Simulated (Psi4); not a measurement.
# Run report: C6H8, single-point calculation (part 1 of 2)

C6H8, multiplicity 3, computed with BHLYP/6-31G*, UKS (Psi4 1.11).

The geometry is that of the parent species in another charge or spin state. The geometry comes from this level: PBE0-D4/def2-TZVP.

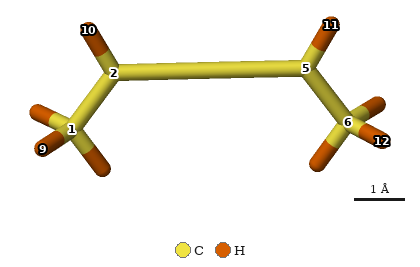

The structure as given in the input (stick view, seen at a tilt; atoms are numbered from 1 in the order of the input). Bond lengths as drawn: C–C 1.26 to 1.49 Å and C–H 1.09 Å.

Key numbers

| quantity | value |
| --- | --- |
| outcome | converged |
| total energy | −233.108342 hartree |
| basis functions | 100 |
| ⟨S²⟩ | 2.009 |
| dipole moment | 0.34 D |
| hardware | 1 thread of Intel Xeon @ 2.50GHz (Skylake/Cascade Lake), 160 GiB of memory available, shared host |
| wall time | 62 s |
| peak memory | 1.3 GiB |

The input (c6h8.py)
```python
import psi4

psi4.set_memory(2200000000)
psi4.set_num_threads(1)
psi4.set_output_file('output.dat', False)

with open('c6h8.xyz') as f:
    atoms = ''.join(f.readlines()[2:])
m = psi4.geometry('0 3\n' + atoms + 'symmetry c1')

psi4.set_options({
    'basis': '6-31G*',
    'reference': 'uks',
    'puream': True,
    'e_convergence': 1e-09,
    'd_convergence': 1e-08,
    'scf_type': 'pk',
    'dft_radial_points': 99,
    'dft_spherical_points': 590,
    'maxiter': 100,
})

e_tot, wfn = psi4.energy("bhhlyp", return_wfn=True)
psi4.oeprop(wfn, "MULLIKEN_CHARGES", "MAYER_INDICES", "DIPOLE", title="BHHLYP")
print('E =', round(e_tot, 9))
```

File c6h8.xyz
```
14
C6H8
C      2.751990     0.646710     0.298930
C      1.919740    -0.574760     0.509220
C      0.624820    -0.643510     0.299360
C     -0.621200    -0.706280     0.096480
C     -1.916160    -0.768100    -0.115310
C     -2.754700     0.369300    -0.597000
H      3.542990     0.454950    -0.433430
H      2.147980     1.482550    -0.053250
H      3.247990     0.942290     1.229210
H      2.432070    -1.468470     0.862190
H     -2.423610    -1.713320     0.071340
H     -3.545420     0.600070     0.124330
H     -3.251290     0.112860    -1.538510
H     -2.155190     1.265720    -0.753570
```

Command:
```bash
python c6h8.py
```

Output
```
Psi4 1.11 release

   => Loading Basis Set <=

    Name: 6-31G*
    Role: ORBITAL
    Keyword: BASIS

         ---------------------------------------------------------
                                   SCF
                              UKS Reference
                        1 Threads,   2098 MiB Core
         ---------------------------------------------------------

  ==> Geometry <==

    Molecular point group: c1
    Full point group: C1

    Geometry (in Angstrom), charge = 0, multiplicity = 3:

       Center              X                  Y                   Z               Mass
    ------------   -----------------  -----------------  -----------------  -----------------
         C            2.751373420677     0.876903749645     0.231425041474    12.000000000000
         C            1.919123420677    -0.344566250355     0.441715041474    12.000000000000
         C            0.624203420677    -0.413316250355     0.231855041474    12.000000000000
         C           -0.621816579323    -0.476086250355     0.028975041474    12.000000000000
         C           -1.916776579323    -0.537906250355    -0.182814958526    12.000000000000
         C           -2.755316579323     0.599493749645    -0.664504958526    12.000000000000
         H            3.542373420677     0.685143749645    -0.500934958526     1.007825032230
         H            2.147363420677     1.712743749645    -0.120754958526     1.007825032230
         H            3.247373420677     1.172483749645     1.161705041474     1.007825032230
         H            2.431453420677    -1.238276250355     0.794685041474     1.007825032230
         H           -2.424226579323    -1.483126250355     0.003835041474     1.007825032230
         H           -3.546036579323     0.830263749645     0.056825041474     1.007825032230
         H           -3.251906579323     0.343053749645    -1.606014958526     1.007825032230
         H           -2.155806579323     1.495913749645    -0.821074958526     1.007825032230

  Running in c1 symmetry.

  Rotational constants: A =      0.42411  B =      0.04677  C =      0.04279 [cm^-1]
  Rotational constants: A =  12714.53911  B =   1402.02961  C =   1282.73866 [MHz]
  Nuclear repulsion =  191.198299632381037

  Charge       = 0
  Multiplicity = 3
  Electrons    = 44
  Nalpha       = 23
  Nbeta        = 21

  ==> Algorithm <==

  SCF Algorithm Type is PK.
  DIIS enabled.
  MOM disabled.
  Fractional occupation disabled.
  Guess Type is SAD.
  Energy threshold   = 1.00e-09
  Density threshold  = 1.00e-08
  Integral threshold = 1.00e-12

  ==> Primary Basis <==

  Basis Set: 6-31G*
    Blend: 6-31G*
    Number of shells: 52
    Number of basis functions: 100
    Number of Cartesian functions: 106
    Spherical Harmonics?: true
    Max angular momentum: 2

  ==> DFT Potential <==

   => LibXC <=

    Version 7.1.2

   => Composite Functional: BHANDHLYP <=

    BHandHLYP Hyb-GGA Exchange-Correlation Functional

    Defined through Gaussian implementation.

    Deriv               =              1
    GGA                 =           TRUE
    Meta                =          FALSE

    Exchange Hybrid     =           TRUE
    MP2 Hybrid          =          FALSE

   => Exchange Functionals <=

    0.5000         Becke 88

   => Exact (HF) Exchange <=

    0.5000               HF

   => Correlation Functionals <=

    1.0000   Lee, Yang & Parr

   => LibXC Density Thresholds  <==

    XC_HYB_GGA_XC_BHANDHLYP:  1.00E-15

   => Molecular Quadrature <=

    Radial Scheme          =       TREUTLER
    Pruning Scheme         =           NONE
    Nuclear Scheme         =       TREUTLER

    Blocking Scheme        =         OCTREE
    BS radius alpha        =              1
    Pruning alpha          =              1
    Radial Points          =             99
    Spherical Points       =            590
    Total Points           =         764214
    Total Blocks           =           5387
    Max Points             =            256
    Max Functions          =             96
    Weights Tolerance      =       1.00E-15

  ==> Integral Setup <==

  Using in-core PK algorithm.
   Calculation information:
      Number of atoms:                  14
      Number of AO shells:              52
      Number of primitives:            122
      Number of atomic orbitals:       106
      Number of basis functions:       100

      Integral cutoff                 1.00e-12
      Number of threads:                 1

  Performing in-core PK
  Using 25507550 doubles for integral storage.
  We computed 734398 shell quartets total.
  Whereas there are 950131 unique shell quartets.

  ==> DiskJK: Disk-Based J/K Matrices <==

    J tasked:                  Yes
    K tasked:                  Yes
    wK tasked:                  No
    Memory [MiB]:              762
    Schwarz Cutoff:          1E-12

  Cached 50.0% of DFT collocation blocks in 0.775 [GiB].

  Minimum eigenvalue in the overlap matrix is 1.8395089425E-04.
  Reciprocal condition number of the overlap matrix is 3.7281427391E-05.
    Using symmetric orthogonalization.

  ==> Pre-Iterations <==

  SCF Guess: Superposition of Atomic Densities via on-the-fly atomic UHF (no occupation information).

   -------------------------
    Irrep   Nso     Nmo
   -------------------------
     A        100     100
   -------------------------
    Total     100     100
   -------------------------

  ==> Iterations <==

                        Total Energy        Delta E     RMS |[F,P]|

   @UKS iter SAD:  -232.25984669422272   -2.32260e+02   0.00000e+00
   @UKS iter   1:  -232.87260874343855   -6.12762e-01   6.09747e-03 DIIS/ADIIS
   @UKS iter   2:  -233.00900681592756   -1.36398e-01   4.20594e-03 DIIS/ADIIS
   @UKS iter   3:  -233.10691226561732   -9.79054e-02   3.34517e-04 DIIS/ADIIS
   @UKS iter   4:  -233.10798475565718   -1.07249e-03   1.93274e-04 DIIS/ADIIS
   @UKS iter   5:  -233.10829053144315   -3.05776e-04   5.36746e-05 DIIS
   @UKS iter   6:  -233.10833564040902   -4.51090e-05   2.13307e-05 DIIS
   @UKS iter   7:  -233.10834172583841   -6.08543e-06   6.44624e-06 DIIS
   @UKS iter   8:  -233.10834209824100   -3.72403e-07   2.54647e-06 DIIS
   @UKS iter   9:  -233.10834215726712   -5.90261e-08   1.05258e-06 DIIS
   @UKS iter  10:  -233.10834216184611   -4.57899e-09   1.00386e-06 DIIS
   @UKS iter  11:  -233.10834216800589   -6.15978e-09   1.36460e-07 DIIS
   @UKS iter  12:  -233.10834216827539   -2.69495e-10   3.49699e-08 DIIS
   @UKS iter  13:  -233.10834216829508   -1.96962e-11   1.14270e-08 DIIS
   @UKS iter  14:  -233.10834216829670   -1.62004e-12   5.31305e-09 DIIS
  Energy and wave function converged.

  ==> Post-Iterations <==

   Electrons on quadrature grid:
      Nalpha   =   23.0000008107 ; deviation = 8.107e-07
      Nbeta    =   21.0000008315 ; deviation = 8.315e-07
      Ntotal   =   44.0000016422 ; deviation = 1.642e-06

   @Spin Contamination Metric:   8.773871113E-03
   @S^2 Expected:                2.000000000E+00
   @S^2 Observed:                2.008773871E+00
   @S   Expected:                1.000000000E+00
   @S   Observed:                1.000000000E+00

    Orbital Energies [Eh]
    ---------------------

    Alpha Occupied:

       1A    -10.599848     2A    -10.599845     3A    -10.587352
       4A    -10.585543     5A    -10.582514     6A    -10.582511
       7A     -0.936254     8A     -0.908396     9A     -0.819887
      10A     -0.767213    11A     -0.703747    12A     -0.575077
      13A     -0.554868    14A     -0.497971    15A     -0.491192
      16A     -0.490654    17A     -0.485922    18A     -0.440275
      19A     -0.440083    20A     -0.406120    21A     -0.318146
      22A     -0.287607    23A     -0.156784

    Alpha Virtual:

      24A      0.084963    25A      0.167856    26A      0.185492
      27A      0.192733    28A      0.197000    29A      0.202242
      30A      0.217197    31A      0.218456    32A      0.220523
      33A      0.228356    34A      0.317235    35A      0.345555
      36A      0.397517    37A      0.466967    38A      0.467454
      39A      0.511473    40A      0.572418    41A      0.612324
      42A      0.613150    43A      0.652292    44A      0.657106
      45A      0.683098    46A      0.685787    47A      0.714165
      48A      0.740955    49A      0.742734    50A      0.820548
      51A      0.836885    52A      0.851560    53A      0.873704
      54A      0.907963    55A      0.964479    56A      0.972555
      57A      0.980788    58A      0.992240    59A      1.010070
      60A      1.015901    61A      1.045351    62A      1.046706
      63A      1.082030    64A      1.153312    65A      1.249570
      66A      1.285625    67A      1.298249    68A      1.377993
      69A      1.407458    70A      1.421666    71A      1.540442
      72A      1.554471    73A      1.666367    74A      1.707008
      75A      1.716412    76A      1.735274    77A      1.799429
      78A      1.919239    79A      1.934424    80A      2.013338
      81A      2.016805    82A      2.055754    83A      2.087389
      84A      2.140790    85A      2.202248    86A      2.233319
      87A      2.313906    88A      2.326793    89A      2.390638
      90A      2.424481    91A      2.446248    92A      2.461865
      93A      2.561300    94A      2.598115    95A      2.682169
      96A      2.838399    97A      3.111313    98A      3.123929
      99A      3.322168   100A      3.790851

    Beta Occupied:

       1A    -10.585784     2A    -10.585516     3A    -10.584616
       4A    -10.583679     5A    -10.583664     6A    -10.583088
       7A     -0.906270     8A     -0.877770     9A     -0.810691
      10A     -0.752482    11A     -0.679477    12A     -0.563001
      13A     -0.546722    14A     -0.480981    15A     -0.475917
      16A     -0.471367    17A     -0.469227    18A     -0.437082
      19A     -0.437064    20A     -0.329784    21A     -0.284631

    Beta Virtual:

      22A     -0.083777    23A      0.075013    24A      0.086602
      25A      0.169423    26A      0.186502    27A      0.197362
      28A      0.210011    29A      0.218451    30A      0.225336
      31A      0.226950    32A      0.227488    33A      0.284736
      34A      0.325923    35A      0.354760    36A      0.410900
      37A      0.472349    38A      0.474774    39A      0.517410
      40A      0.601565    41A      0.616281    42A      0.639470
      43A      0.667122    44A      0.670772    45A      0.691640
      46A      0.717601    47A      0.728739    48A      0.743235
      49A      0.793179    50A      0.823325    51A      0.848027
      52A      0.862783    53A      0.893218    54A      0.914395
      55A      0.971561    56A      0.981124    57A      0.988701
      58A      0.999633    59A      1.012869    60A      1.018280
      61A      1.050847    62A      1.050913    63A      1.097824
      64A      1.171327    65A      1.257361    66A      1.301151
      67A      1.306620    68A      1.411144    69A      1.418097
      70A      1.424852    71A      1.570638    72A      1.583397
      73A      1.680048    74A      1.712222    75A      1.734725
      76A      1.737584    77A      1.844527    78A      1.922121
      79A      1.948146    80A      2.024328    81A      2.031963
      82A      2.062049    83A      2.115044    84A      2.155429
      85A      2.221081    86A      2.249067    87A      2.328722
      88A      2.345022    89A      2.409705    90A      2.448015
      91A      2.459620    92A      2.491931    93A      2.573407
      94A      2.621243    95A      2.688521    96A      2.845656
      97A      3.119758    98A      3.152714    99A      3.326920
     100A      3.796085

    Final Occupation by Irrep:
              A
    DOCC [    21 ]
    SOCC [     2 ]
    NA   [    23 ]
    NB   [    21 ]

  @UKS Final Energy:  -233.10834216829670

   => Energetics <=

    Nuclear Repulsion Energy =            191.1982996323810369
    One-Electron Energy =                -690.5033424275386551
    Two-Electron Energy =                 284.6274191774982683
    DFT Exchange-Correlation Energy =     -18.4307185506372875
    Empirical Dispersion Energy =           0.0000000000000000
    VV10 Nonlocal Energy =                  0.0000000000000000
    Total Energy =                       -233.1083421682966730

  UHF NO Occupations:
  HONO-2 :   21  A 1.9988626
  HONO-1 :   22  A 1.0000000
  HONO-0 :   23  A 1.0000000
  LUNO+0 :   24  A 0.0011374
  LUNO+1 :   25  A 0.0011301
  LUNO+2 :   26  A 0.0009400
  LUNO+3 :   27  A 0.0003637

Computation Completed

Properties will be evaluated at   0.000000,   0.000000,   0.000000 [a0]

Properties computed using the SCF density matrix

 Multipole Moments:

 ------------------------------------------------------------------------------------
     Multipole            Electronic (a.u.)      Nuclear  (a.u.)        Total (a.u.)
 ------------------------------------------------------------------------------------

 L = 1.  Multiply by 2.5417464519 to convert [e a0] to [Debye]
 Dipole X            :          0.0084723           -0.0088241           -0.0003518
 Dipole Y            :         -3.1705646            3.2982051            0.1276405
 Dipole Z            :          0.9298422           -0.9672151           -0.0373728
 Magnitude           :                                                    0.1329998

 ------------------------------------------------------------------------------------

	total time  =         60 seconds =       1.00 minutes

Properties will be evaluated at   0.000000,   0.000000,   0.000000 [a0]

Properties computed using the BHHLYP density matrix

 Multipole Moments:

 ------------------------------------------------------------------------------------
     Multipole            Electronic (a.u.)      Nuclear  (a.u.)        Total (a.u.)
 ------------------------------------------------------------------------------------

 L = 1.  Multiply by 2.5417464519 to convert [e a0] to [Debye]
 Dipole X            :          0.0084723           -0.0088241           -0.0003518
 Dipole Y            :         -3.1705646            3.2982051            0.1276405
 Dipole Z            :          0.9298422           -0.9672151           -0.0373728
 Magnitude           :                                                    0.1329998
```
